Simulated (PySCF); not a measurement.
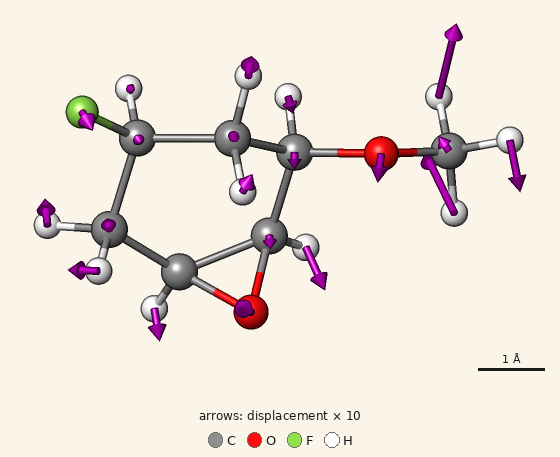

This is a relaxation of C$_{7}$H$_{11}$FO$_{2}$. The starting structure is drawn; purple arrows show the displacements, 10 times their true length. The two geometries are superimposed by the best rigid fit.

A ball-and-stick model, seen from a free direction.

The start comes from GFN2-xTB.

Theory: PBE0-D3(BJ)/def2-SVP geometry optimisation, gas phase in PySCF 2.14.0, density-fitted response routines. 

### Describe the change and its energy.

After 7 geometry steps the energy has fallen by 1.19 kcal/mol. The largest force component goes from 0.72 to 0.017 eV/Å. An H atom moves most after the best rigid fit: 0.16 Å. Largest moves by element: H 0.16 Å, O 0.07 Å, F 0.04 Å, C 0.03 Å. Among the contacts that change: C–O 1.397 → 1.409 Å, C–O 1.406 → 1.394 Å, C–H 1.095 → 1.106 Å, C–C 1.524 → 1.513 Å. Bond angles that change, for instance: C–C–O 118.5° → 116.3°.

Cost: the PBE0-D3(BJ)/def2-SVP geometry optimisation behind this (21 atoms in its input) took 3.4 min (wall time) on one thread (processor not recorded).
